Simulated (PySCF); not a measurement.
```xyz
15

F    -3.4613   -0.6780   -0.0162
C    -2.3767    0.0837   -0.2191
F    -2.5636    1.2079    0.4897
F    -2.4022    0.4447   -1.5114
C    -1.0989   -0.6320    0.1570
C     0.1226    0.2599   -0.0854
O     1.2665   -0.4400    0.2747
Si    2.8180    0.0446    0.2160
H    -1.1541   -0.9085    1.2112
H    -1.0211   -1.5404   -0.4426
H     0.1685    0.5441   -1.1444
H     0.0345    1.1770    0.5108
H     3.2054    0.3833   -1.1558
H     3.0251    1.2279    1.0547
H     3.4330   -1.1662    0.7287
```

Geometry: GFN2-xTB.

Theory: PBE0/pcSseg-1, SCF density, gas phase, non-relativistic (PySCF 2.14.0).

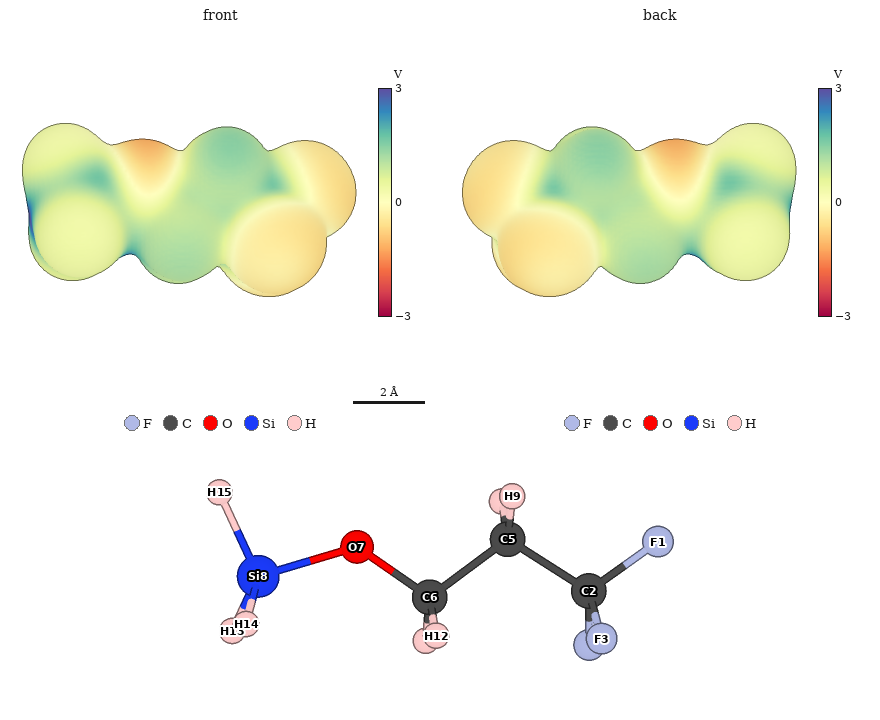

C₃H₇F₃OSi (SMILES FC(F)(F)CCO[SiH3]). The molecular electrostatic potential painted on the density surface at 0.004 e/bohr³, seen from the front and from behind; red is negative and blue positive. The bare structure is drawn below in the same view.

> Which sites attract a positive test charge, and which a negative one?

A positive charge is drawn to the negative regions and a negative charge to the positive ones. The most negative region (about −1.1 V) lies over O7, the most positive (about +2.6 V) over Si8. O7 is a likely acceptor of a hydrogen bond.

> What dipole moment does the calculation give?

Its dipole moment is 1.91 D.

Timing: the PBE0/pcSseg-1 NMR shielding run behind this (15 atoms in its input) took 28 s (wall time) on one thread of Arm Neoverse V1, with a peak memory of 0.82 GiB. The host was shared with other jobs.
